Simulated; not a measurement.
## Single-point calculation, with input and output: Ge₂Si

Ge₂Si (I4/mmm, 3 atoms in the cell), computed with DFT, PBE, plane waves, PAW, no spin polarisation.

The structure was made by a generator, so it may or may not be a known phase.

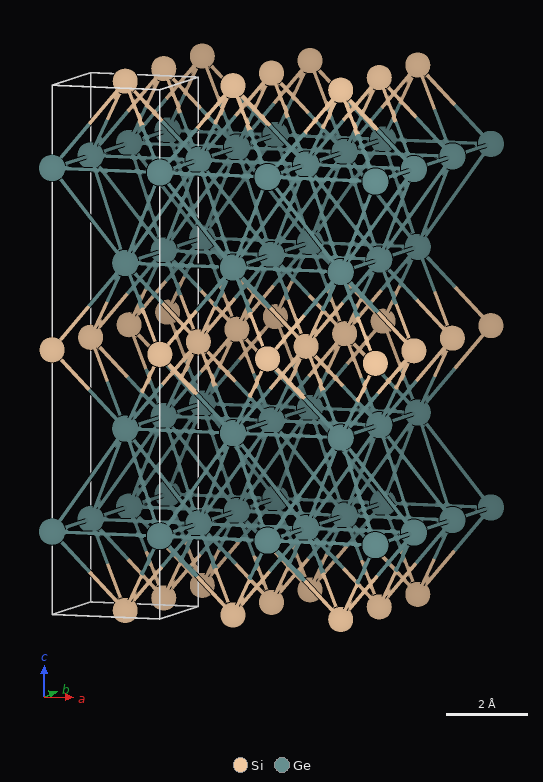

The input geometry (ball-and-stick view of the cell 2 times as large as that of the calculation, set on its symmetry axes, repeated 3 × 3 × 1, seen slightly off an axis). An atom can appear more than once, as a periodic image.

**Key numbers**

| quantity | value |
| --- | --- |
| outcome | converged |
| space group (tolerance 0.01 Å) | I4/mmm (139) |
| electrons treated | 32 |
| free energy | −9224.4363 eV |
| Fermi energy | 10.476 eV |
| gap on the k-point mesh | none (metallic) |
| pressure | −0.03 GPa |
| largest force (length of the vector) | 0.004 eV/Å |
| hardware | 1 thread of Arm Neoverse V1, 24 GiB of memory available, shared host |
| wall time | 94 s |
| peak memory | 1.4 GiB |

**Notes**

Settings chosen away from the usual ones: scf.occupations.method set to methfessel_paxton (from gaussian); scf.occupations.width set to 0.15 (from 0.1); kpoints.mp_grid.grid set to [28, 28, 28] (from [22, 22, 22]); scf.n_extra_bands set to 4.

**Input**
```yaml
crystal:
  lattice:
    - [-1.4293686211, 1.4293686211, 6.6568767614]
    - [1.4293686211, -1.4293686211, 6.6568767614]
    - [1.4293686211, 1.4293686211, -6.6568767614]
  atoms:
    - { symbol: Si, position: [0.5, 0.5, 0.0] }
    - { symbol: Ge, position: [0.8435074648, 0.8435074648, 0.0] }
    - { symbol: Ge, position: [0.1564925352, 0.1564925352, 0.0] }
basis:
  ecutwfc: 420
kpoints:
  mp_grid: { grid: [28, 28, 28] }
hamiltonian:
  xc: pbe
scf:
  occupations: { method: methfessel_paxton, width: 0.15 }
  n_extra_bands: 4
output:
  forces: true
  eigenvalues: true
  stress: true
```

Command:
```bash
dft run input.yaml --threads 1 --pin off --max-ram 2560MiB --backend cpu --events-out ev --progress --plain --runs-dir out
```

**Log**
```
basis.fft_grid_basis auto: the FFT boxes are laid along the combinations [[1, 0, 1], [0, 1, 1], [0, 0, 1]] of the cell's own vectors, 2.859, 2.859 and 6.957 Å long. The dense box has 20×20×48 points. Along the cell's own vectors, as sized, it would have 48×48×48, 5.76 times as many. Of the 16 symmetry operations that the crystal satisfies within crystal.symmetry.tolerance (time reversal apart; of a slab, those that keep its plane) the dense box along the cell's own vectors carries 16, and the one as laid loses 12 of those. basis.fft_grid_basis: typed keeps the cell's own vectors: state it where this run's energies or levels are differenced outside the engine with another run's, or held beside a run that keeps those vectors.
scf.n_extra_bands = 4 over 16 filled bands (N_el = 32.0): the run solves 20 bands
Engine: dft, aarch64-unknown-linux-gnu
Pseudopotentials: kind: paw
Pseudopotential: Si, paw, valence charge 4, recommended cutoff 420 eV (normal), Si.paw
Pseudopotential: Ge, paw, valence charge 14, recommended cutoff 420 eV (normal), Ge.paw
Functional definition: PBE
  parameter kappa = 0.804
  parameter beta = 0.06672455060314922
  exchange = pbe_x(kappa = kappa, mu = beta*pi^2/3)
  correlation = pbe_c(beta = beta)
Crystal: 3 atoms, lattice volume = 54.403 Å³
Basis set: ecut = 420 eV, 1075 PW (Γ), FFT grids on a1+a3, a2+a3, a3, exchange–correlation on 40×40×96 points (8 copies of the dense FFT grid, shifted against one another)
Bands: 20, of which v1, the nominal top of the filled ones, is band 16 counted from 1 (15 counted from 0)
Symmetry: 16 space group operations
Space group: I4/mmm (ITA 139), of the structure as read, at distance tolerance 3.8e-5 Å
k-points: 1639 of 21952
Non-local potential: Si, projectors of the file, l = 0: 2, l = 1: 2, l = 2: 2
Non-local potential: Ge, projectors of the file, l = 0: 2, l = 1: 2, l = 2: 3, l = 3: 1
PAW form: soft (Blöchl's): semilocal exchange-correlation on the pseudo side does not see the compensation charge
PAW one-centre angular grid: Si, 110 points (default); XC on 64 Gauss nodes
PAW one-centre angular grid: Ge, 590 points (default); XC on 64 Gauss nodes
Initial density: superposition of atomic densities (neutral atoms: chi_scale 0, normalization atom), corrected by the library's trained network
Initial wavefunctions: pseudopotential atomic-orbital guess
Functional: x = pbe(κ = 0.804, μ = 0.2195149727645171), c = pbe(β = 0.06672455060314922)
SCF iter   1: F=—  HF=-9224.436813 eV  |F-HF|=—  |Δ(HF+E_count)|=         —  Δρ=1.42e-3  dr2=1.97e-3  ethr=1.77e-3  ⟨swp⟩=5.1  Hψ=147997  notcnv=0
preconditioner: auto → Kerker (q_TF=auto, 2.497 Å⁻¹)  [metal: Δε(μ)=0.003 eV  Ē_g=20.389 eV  σ=0.150 eV  W_gap=0.02  n_scr=12 (ndim 8)  ℏωp=28.5 eV  f_vac=0.000  D(μ)=1.28/eV (n_scr^D=4)]
SCF iter   2: F=—  HF=-9224.436259 eV  |F-HF|=—  |Δ(HF+E_count)|=   5.54e-4  S|Δr|=    0.00e0  Δρ=8.43e-4  dr2=6.66e-4  ethr=6.14e-6  ⟨swp⟩=1.1  Hψ=46174  notcnv=0
SCF iter   3: F=—  HF=-9224.436232 eV  |F-HF|=—  |Δ(HF+E_count)|=   2.76e-5  S|Δr|=    0.00e0  Δρ=2.17e-4  dr2=5.13e-5  ethr=2.08e-6  ⟨swp⟩=2.9  Hψ=57314  notcnv=0
SCF iter   4: F=—  HF=-9224.436260 eV  |F-HF|=—  |Δ(HF+E_count)|=   2.78e-5  S|Δr|=    0.00e0  Δρ=8.78e-5  dr2=7.39e-6  ethr=1.60e-7  ⟨swp⟩=2.0  Hψ=56431  notcnv=0
SCF iter   5: F=—  HF=-9224.436259 eV  |F-HF|=—  |Δ(HF+E_count)|=   5.52e-7  S|Δr|=    0.00e0  Δρ=3.06e-5  dr2=3.13e-7  ethr=2.31e-8  ⟨swp⟩=2.0  Hψ=37352  notcnv=0
SCF iter   6: F=-9224.436259 eV  HF=-9224.436259 eV  |F-HF|=8.16e-9  |Δ(HF+E_count)|=   1.26e-7  S|Δr|=    0.00e0  Δρ=5.76e-6  dr2=2.59e-8  ethr=3.13e-10  ⟨swp⟩=5.4  Hψ=134004  notcnv=0
SCF 1 converged in 6 iterations: F = -9224.436259 eV  dr2 = 2.59e-8
  greatest PAW one-centre occupation: 0.998 electrons in one spin orbital (limit 2), on the Ge atom at site 2 (counted from 0), in its partial waves of l = 2
```

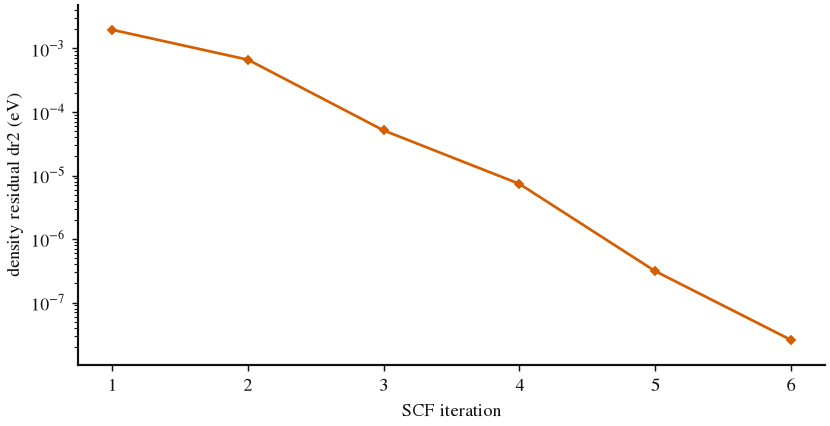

Convergence of the self-consistent field: density residual dr2 against the SCF iteration. The residual falls at every step.

```
SCF converged after 6 iterations
Stability not checked: this state was not tested for a lower state beside it, because cold or Methfessel-Paxton smearing, or corrected tetrahedra, fill the levels in a way that the test cannot read (fill_not_monotonic; see scf.lower_state_search)
Free energy (F): -9224.436259 eV
Harris-Foulkes:  -9224.436259 eV  (|F-HF|=8.16e-9)
Internal energy: -9224.436334 eV  (E = F + TS)
E sigma→0 (E₀):  -9224.436278 eV
Entropy (-TS):   0.000074 eV (0.025 meV/atom)
Fermi energy:    10.475750 eV
Step filling:    the computed levels leave a gap of 0.0007 eV = 0.0 smearing widths at the electron count; against every level under it full and every level over it empty, smearing changes F+E_penalty+E_count by -0.092 meV and its σ→0 estimate by -0.111 meV
--- Per-component energies (eV) ---
  E_band       = -224.416088
  E_kinetic    = 259.078926
  E_local      = -4805.070622  (includes V_loc(G=0)·N_el)
  E_nonlocal   = 855.685084
  E_hartree    = 2127.590851
  E_xc         = -206.469115
  E_vxc        = -175.809692  (∫ρ·V_xc dr)
  E_paw        = -4544.048768  (= ΣΔE_a)
  E_vpaw       = -613.481276  (= ΣTr[D̂ρ^β])
  E_aug_tail   = 0.000645  (compensation charges beyond the density's cutoff)
  E_ewald      = -2911.203336
  E_smearing   = 0.000074  (= −TS)
  E_closure    = 0.000000  (closes the sum)
  Σ components = -9224.436259   (vs F -9224.436259, Δ=0.00e0)
--- Forces (eV/Å), atoms counted from 1 ---
  atom   1  Si     0.00000000    -0.00000000     0.00000000
  atom   2  Ge     0.00000000    -0.00000000     0.00438132
  atom   3  Ge    -0.00000000    -0.00000000    -0.00438132
  max |Σ_I F_I| component: 5.42e-19 eV/Å
--- Stress (GPa, compression-positive) ---
       -0.109341      -0.000000       0.000000
       -0.000000      -0.109341       0.000000
        0.000000       0.000000       0.138145
  P = ⅓ Tr σ = -0.0268 GPa (-0.268 kbar)
--- Band table (eV; the first three rows and the last of 1639) ---
  k-point 0: bands = ["-14.3764", "-14.3658", "-14.3196", "-14.3131", "-14.2635", "-14.2635", "-14.2392", "-14.2392", "-14.2233", "-14.2176", "-2.8165", "-0.0836", "1.2474", "9.9340", "10.8557", "14.4023", "14.4023", "15.3745", "15.3745", "16.6112"]
  k-point 1: bands = ["-14.3740", "-14.3635", "-14.3186", "-14.3122", "-14.2642", "-14.2637", "-14.2404", "-14.2396", "-14.2242", "-14.2186", "-2.7705", "-0.0392", "1.2926", "9.9568", "10.8753", "13.9104", "14.1159", "15.0004", "15.0977", "17.1679"]
  k-point 2: bands = ["-14.3667", "-14.3566", "-14.3156", "-14.3095", "-14.2661", "-14.2642", "-14.2438", "-14.2409", "-14.2268", "-14.2216", "-2.6324", "0.0940", "1.4283", "10.0186", "10.9167", "13.0095", "13.5089", "14.1847", "14.4803", "18.1099"]
  k-point 1638: bands = ["-14.3765", "-14.3657", "-14.3219", "-14.3108", "-14.2639", "-14.2639", "-14.2388", "-14.2388", "-14.2233", "-14.2176", "-2.1864", "-1.7884", "4.1342", "5.4910", "13.9887", "13.9887", "16.2141", "16.4805", "16.7167", "16.8273"]
```

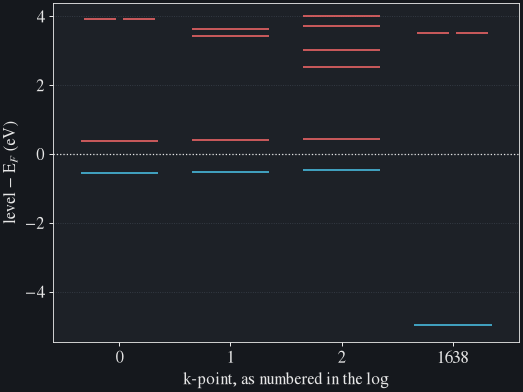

Kohn–Sham levels near the Fermi level (dotted) at the few k-points that the log prints; levels within 0.02 eV of each other stand side by side. The system is metallic on the full mesh.
